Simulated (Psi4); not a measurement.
# SiHSF2 (SMILES F[SiH](F)[S]) at UM06-D3(0)/6-31++G(d,p) (Cartesian functions)

Aim: the vertical electron affinity of SiHSF2 at UM06-D3(0)/6-31++G** (Cartesian functions), from 2 runs. 

The results are computed with Psi4 1.11.

3 further runs of the same task are left out: 2 that didn't finish, 1 set aside as unsound or not needed.

### Step 1. The structure to begin with

The species is SiHSF2 (5 atoms), meant as a doublet with charge 0. As SMILES, `F[SiH](F)[S]`. The shape is that of a PBE0-D4/def2-TZVP optimisation.

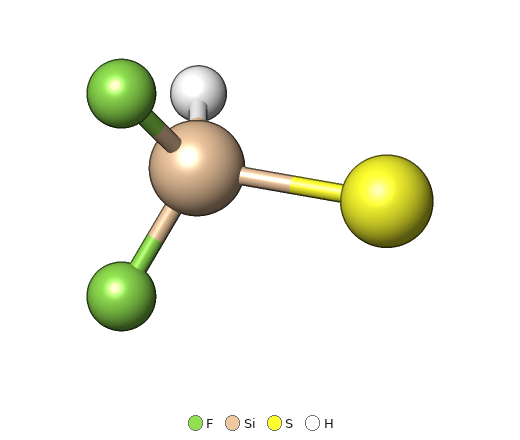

Viewed from a chosen angle; fluorine green, silicon light orange, sulfur yellow, hydrogen white.

### Step 2. Energy and one-electron properties at UM06-D3(0)/6-31++G(d,p) (Cartesian functions)

f2hssi.py reads:

```python
import psi4

psi4.set_memory(1600000000)
psi4.set_num_threads(1)
psi4.core.set_output_file('psi4.out', False)

geom = psi4.geometry("""
0 2
F     -0.294700    -0.440200     1.515400
Si     0.087400     0.010000     0.046800
F      0.080600     1.592500     0.075600
S     -1.256200    -0.752800    -1.380300
H      1.432800    -0.483300    -0.298900
symmetry c1
""")

psi4.set_options(dict(basis='6-31++G**', reference='uks', scf_type='direct'))

e_tot, wfn = psi4.energy("m06-d3", molecule=geom, return_wfn=True)
psi4.oeprop(wfn, "ESP_AT_NUCLEI", "MULTIPOLE(3)", "MBIS_CHARGES", "WIBERG_LOWDIN_INDICES", "MAYER_INDICES", title="M06-D3")
print(f'm06-d3 energy: {e_tot:.10f} Eh')
```

Run with:

```
$ python f2hssi.py
```

psi4.out:

```text
=> Loading Basis Set <=

    Name: 6-31++G**
    Role: ORBITAL
    Keyword: BASIS

   => M06-D3: Empirical Dispersion <=

        s6 =       1.000000
        s8 =       0.000000
       sr6 =       1.325000
    alpha6 =      14.000000
       sr8 =       1.000000

         ---------------------------------------------------------
                                   SCF
                              UKS Reference
                        1 Threads,   1525 MiB Core
         ---------------------------------------------------------

  ==> Geometry <==

    Molecular point group: c1
    Full point group: C1

    Geometry (in Angstrom), charge = 0, multiplicity = 2:

       Center              X                  Y                   Z               Mass
    ------------   -----------------  -----------------  -----------------  -----------------
         F            0.112982661279    -0.416107626523     1.645728814335    18.998403162730
         SI           0.495082661279     0.034092373477     0.177128814335    27.976926534650
         F            0.488282661279     1.616592373477     0.205928814335    18.998403162730
         S           -0.848517338721    -0.728707626523    -1.249971185665    31.972071174400
         H            1.840482661279    -0.459207626523    -0.168571185665     1.007825032230

  Running in c1 symmetry.

  Rotational constants: A =      0.24102  B =      0.11159  C =      0.08359 [cm^-1]
  Rotational constants: A =   7225.48102  B =   3345.39586  C =   2505.82078 [MHz]
  Nuclear repulsion =  219.048892368938851

  Charge       = 0
  Multiplicity = 2
  Electrons    = 49
  Nalpha       = 25
  Nbeta        = 24

  ==> Algorithm <==

  SCF Algorithm Type is DIRECT.
  DIIS enabled.
  MOM disabled.
  Fractional occupation disabled.
  Guess Type is SAD.
  Energy threshold   = 1.00e-06
  Density threshold  = 1.00e-06
  Integral threshold = 1.00e-12

  ==> Primary Basis <==

  Basis Set: 6-31++G**
    Blend: 6-31++G**
    Number of shells: 40
    Number of basis functions: 90
    Number of Cartesian functions: 90
    Spherical Harmonics?: false
    Max angular momentum: 2

  ==> DFT Potential <==

   => LibXC <=

    Version 7.1.2

   => Composite Functional: M06-D3ZERO2B <=

    Deriv               =              1
    GGA                 =           TRUE
    Meta                =           TRUE

    Exchange Hybrid     =           TRUE
    MP2 Hybrid          =          FALSE

   => Exchange Functionals <=

    1.0000   XC_HYB_MGGA_X_M06

   => Exact (HF) Exchange <=

    0.2700               HF

   => Correlation Functionals <=

    1.0000    XC_MGGA_C_M06

   => LibXC Density Thresholds  <==

    XC_MGGA_C_M06:  1.00E-12
    XC_HYB_MGGA_X_M06:  1.00E-15

   => Molecular Quadrature <=

    Radial Scheme          =       TREUTLER
    Pruning Scheme         =           NONE
    Nuclear Scheme         =       TREUTLER

    Blocking Scheme        =         OCTREE
    BS radius alpha        =              1
    Pruning alpha          =              1
    Radial Points          =             75
    Spherical Points       =            302
    Total Points           =         109773
    Total Blocks           =            900
    Max Points             =            255
    Max Functions          =             88
    Weights Tolerance      =       1.00E-15

   => Loading Basis Set <=

    Name: (6-31++G** AUX)
    Role: JKFIT
    Keyword: DF_BASIS_SCF

  Starting with a DF guess...

  ==> Integral Setup <==

  DFHelper Memory: AOs need 0.036 GiB; user supplied 0.515 GiB.
  SCF_SUBTYPE=INCORE selected. In-core MEM_DF algorithm will be used.
  Using in-core AOs.

  ==> MemDFJK: Density-Fitted J/K Matrices <==

    J tasked:                   Yes
    K tasked:                   Yes
    wK tasked:                   No
    Memory [MiB]:               527
    Algorithm:                 Core
    Schwarz Cutoff:           1E-12
    Mask sparsity (%):       0.6173
    Fitting Condition:        1E-10

   => Auxiliary Basis Set <=

  Basis Set: (6-31++G** AUX)
    Blend: AUG-CC-PVDZ-JKFIT
    Number of shells: 148
    Number of basis functions: 537
    Number of Cartesian functions: 537
    Spherical Harmonics?: false
    Max angular momentum: 3

  Cached 100.0% of DFT collocation blocks in 0.602 [GiB].

  Minimum eigenvalue in the overlap matrix is 8.6227006212E-04.
  Reciprocal condition number of the overlap matrix is 9.9487360740E-05.
    Using symmetric orthogonalization.

  ==> Pre-Iterations <==

  SCF Guess: Superposition of Atomic Densities via on-the-fly atomic UHF (no occupation information).

   -------------------------
    Irrep   Nso     Nmo
   -------------------------
     A         90      90
   -------------------------
    Total      90      90
   -------------------------

  ==> Iterations <==

                           Total Energy        Delta E     RMS |[F,P]|

   @DF-UKS iter SAD:  -887.46869954860529   -8.87469e+02   0.00000e+00
   @DF-UKS iter   1:  -887.85292098033756   -3.84221e-01   6.60869e-03 ADIIS/DIIS
   @DF-UKS iter   2:  -887.72412376843579    1.28797e-01   9.86069e-03 ADIIS/DIIS
   @DF-UKS iter   3:  -887.96871539442714   -2.44592e-01   5.34486e-04 ADIIS/DIIS
   @DF-UKS iter   4:  -887.96989380759646   -1.17841e-03   1.30108e-04 ADIIS/DIIS
   @DF-UKS iter   5:  -887.96998340052846   -8.95929e-05   2.94321e-05 DIIS
   @DF-UKS iter   6:  -887.96998873327937   -5.33275e-06   9.67533e-06 DIIS
   @DF-UKS iter   7:  -887.96998942233949   -6.89060e-07   4.28732e-06 DIIS
   @DF-UKS iter   8:  -887.96998958995755   -1.67618e-07   1.17403e-06 DIIS
   @DF-UKS iter   9:  -887.96998961729787   -2.73403e-08   4.36972e-07 DIIS

  DF guess converged.

[... 10 lines left out ...]
   @UKS iter  10:  -887.97002280055028   -8.87970e+02   4.80805e-06 DIIS
   @UKS iter  11:  -887.97002296751100   -1.66961e-07   9.60359e-07 DIIS
  Energy and wave function converged.
[... 8 lines left out ...]
   @Spin Contamination Metric:   3.267860644E-03
   @S^2 Expected:                7.500000000E-01
   @S^2 Observed:                7.532678606E-01
   @S   Expected:                5.000000000E-01
   @S   Observed:                5.000000000E-01
[... 37 lines left out ...]
    Final Occupation by Irrep:
[... 6 lines left out ...]
  @UKS Final Energy:  -887.97002296751100
[... 3 lines left out ...]
    Nuclear Repulsion Energy =            219.0488923689388514
    One-Electron Energy =               -1666.3229272117087021
    Two-Electron Energy =                 609.4131391072329507
    DFT Exchange-Correlation Energy =     -50.1090508043927230
    Empirical Dispersion Energy =          -0.0000764275814010
    VV10 Nonlocal Energy =                  0.0000000000000000
    Total Energy =                       -887.9700229675109995
[... 23 lines left out ...]
 Dipole X            :         -0.8731752            1.1465921            0.2734168
 Dipole Y            :          1.2823420           -1.5814621           -0.2991201
 Dipole Z            :          1.5826267           -1.9339232           -0.3512965
[... 17 lines left out ...]
 Dipole X            :         -0.8731752            1.1465921            0.2734168
 Dipole Y            :          1.2823420           -1.5814621           -0.2991201
 Dipole Z            :          1.5826267           -1.9339232           -0.3512965
[... 30 lines left out ...]
  Electron Count from Grid (Expected Number): 48.99996 (49.00000)
  Difference: -0.00004

  MBIS Charges: (a.u.)
   Center  Symbol  Z      Pop.       Charge
      1       F    9    9.450147   -0.450147
      2      SI   14   12.586467    1.413533
      3       F    9    9.450127   -0.450127
      4       S   16   16.288040   -0.288040
      5       H    1    1.225178   -0.225178

  MBIS Dipoles: [e a0]
   Center  Symbol  Z        X           Y           Z
      1       F    9   -0.036277   -0.031271    0.127660
      2      SI   14   -0.022588    0.139602    0.191182
      3       F    9   -0.005408    0.135931    0.009239
      4       S   16   -0.316857   -0.146368   -0.289206
      5       H    1    0.164884   -0.058977   -0.040274

  MBIS Quadrupoles: [e a0^2]
   Center  Symbol  Z      XX        XY        XZ        YY        YZ        ZZ
      1       F    9   -3.7968    0.0059   -0.0026   -3.7851   -0.0203   -3.7779
      2      SI   14   -6.1173   -0.0521   -0.0903   -6.0701   -0.0375   -6.1296
      3       F    9   -3.7973    0.0058    0.0010   -3.7662   -0.0142   -3.7959
      4       S   16   -9.6951   -0.5551   -0.4735   -10.4564    0.4605   -10.3584
      5       H    1   -0.9239    0.0003   -0.0013   -0.9121    0.0076   -0.9071

  MBIS Octupoles: [e a0^3]
   Center  Symbol  Z      XXX       XXY       XXZ       XYY       XYZ       XZZ       YYY       YYZ       YZZ       ZZZ
      1       F    9   -0.0552    0.0058    0.0531   -0.0105    0.0083   -0.0297   -0.0209    0.0398   -0.0159    0.2086
      2      SI   14   -0.2256    0.4504    0.4790    0.1462    0.0846    0.4569   -0.1411    0.1244    0.2291    0.2547
      3       F    9   -0.0306    0.0479    0.0163   -0.0087    0.0022    0.0069    0.2178    0.0230    0.0447    0.0203
      4       S   16   -2.0292   -0.3824   -0.8367   -0.5687   -0.2174   -0.8597   -0.7252   -0.5567   -0.4625   -1.7243
      5       H    1    0.2477   -0.0005    0.0083    0.0920   -0.0104    0.1014   -0.1124   -0.0235   -0.0360   -0.0801

  MBIS Radial Moments:
   Center  Symbol  Z      [a0^2]      [a0^3]      [a0^4]
      1       F    9   11.359728   19.435542   39.998345
      2      SI   14   18.316976   50.114075   175.386244
      3       F    9   11.359360   19.434527   39.995393
      4       S   16   30.509966   78.931791   247.148374
      5       H    1    2.743160    5.757597   14.435436

  MBIS Valence Widths: [a0]
   Center  Symbol  Z     Width
      1       F    9    0.348499
      2      SI   14    0.640722
      3       F    9    0.348494
      4       S   16    0.577729
      5       H    1    0.438117

  MBIS Valence Charges: (a.u.)
   Center  Symbol  Z     Charge
      1       F    9   -7.847803
      2      SI   14   -3.300821
      3       F    9   -7.847799
      4       S   16   -7.543362
      5       H    1   -1.225178

  Mayer Bond Indices:

  Total Bond Index:
  Irrep: 1 Size: 5 x 5

                 1                   2                   3                   4                   5

    1     0.00000000000000     0.90605257891806    -0.02435790721991    -0.05396937279798    -0.01207637887335
    2     0.90605257891806     0.00000000000000     0.90612434596922     1.32354616100871     0.95900959516258
    3    -0.02435790721991     0.90612434596922     0.00000000000000    -0.05396506235689    -0.01207666423477
    4    -0.05396937279798     1.32354616100871    -0.05396506235689     0.00000000000000     0.00490771765651
    5    -0.01207637887335     0.95900959516258    -0.01207666423477     0.00490771765651     0.00000000000000

  Alpha Contribution:
  Irrep: 1 Size: 5 x 5

                 1                   2                   3                   4                   5

    1     0.00000000000000     0.44551204827245    -0.00979701148126    -0.03519804551143    -0.00815436123737
    2     0.44551204827245     0.00000000000000     0.44554752850035     0.70626191522240     0.48544724279640
    3    -0.00979701148126     0.44554752850035     0.00000000000000    -0.03519678937634    -0.00815490628944
    4    -0.03519804551143     0.70626191522240    -0.03519678937634     0.00000000000000    -0.00451323014743
    5    -0.00815436123737     0.48544724279640    -0.00815490628944    -0.00451323014743     0.00000000000000

  Beta Contribution:
  Irrep: 1 Size: 5 x 5

                 1                   2                   3                   4                   5

    1     0.00000000000000     0.46054053064562    -0.01456089573865    -0.01877132728655    -0.00392201763598
    2     0.46054053064562     0.00000000000000     0.46057681746887     0.61728424578631     0.47356235236618
    3    -0.01456089573865     0.46057681746887     0.00000000000000    -0.01876827298055    -0.00392175794533
    4    -0.01877132728655     0.61728424578631    -0.01876827298055     0.00000000000000     0.00942094780394
    5    -0.00392201763598     0.47356235236618    -0.00392175794533     0.00942094780394     0.00000000000000

  Atomic Valences:

 #  #
 Irrep: 1
      1:    0.815648920026826
      2:    4.094732681058566
      3:    0.815724712157651
      4:    1.220519443510354
      5:    0.939764269710962

  Wiberg Bond Indices using Orthogonal Lowdin Orbitals:

  Total Bond Index:
  Irrep: 1 Size: 5 x 5

                 1                   2                   3                   4                   5

    1     0.00000000000000     1.02724463558658     0.08329095728355     0.10408725282289     0.05242402894002
    2     1.02724463558658     0.00000000000000     1.03157512666510     1.35421652944543     0.83753109588376
    3     0.08329095728355     1.03157512666510     0.00000000000000     0.10218557337348     0.05300536712268
    4     0.10408725282289     1.35421652944543     0.10218557337348     0.00000000000000     0.09132463715574
    5     0.05242402894002     0.83753109588376     0.05300536712268     0.09132463715574     0.00000000000000

  Alpha Contribution:
  Irrep: 1 Size: 5 x 5

                 1                   2                   3                   4                   5

    1     0.00000000000000     0.51306521104260     0.04124830352351     0.05248613271178     0.02733884717108
    2     0.51306521104260     0.00000000000000     0.51517794454261     0.70044872346848     0.41903024846762
    3     0.04124830352351     0.51517794454261     0.00000000000000     0.05160485770934     0.02762295347350
    4     0.05248613271178     0.70044872346848     0.05160485770934     0.00000000000000     0.04323955813606
    5     0.02733884717108     0.41903024846762     0.02762295347350     0.04323955813606     0.00000000000000

  Beta Contribution:
  Irrep: 1 Size: 5 x 5

                 1                   2                   3                   4                   5

    1     0.00000000000000     0.51417942454398     0.04204265376004     0.05160112011111     0.02508518176894
    2     0.51417942454398     0.00000000000000     0.51639718212249     0.65376780597695     0.41850084741613
    3     0.04204265376004     0.51639718212249     0.00000000000000     0.05058071566414     0.02538241364918
    4     0.05160112011111     0.65376780597695     0.05058071566414     0.00000000000000     0.04808507901968
    5     0.02508518176894     0.41850084741613     0.02538241364918     0.04808507901968     0.00000000000000

  Atomic Valences:

 #  #
 Irrep: 1
      1:    1.267046874633036
      2:    4.250567387580865
      3:    1.270057024444804
      4:    1.651813992797542
      5:    1.034285129102192
```

The script printed:

```text
m06-d3 energy: -887.9700229675 Eh
```

Run time: 15 s. Hardware: 1 thread of Intel Xeon 6975P-C (Granite Rapids), shared host; peak memory 0.86 GiB.

Atomic charges (e):

```tsv
atom	MBIS
F1	-0.450
Si2	+1.414
F3	-0.450
S4	-0.288
H5	-0.225
```

(Part 1 of 2 ends here.)
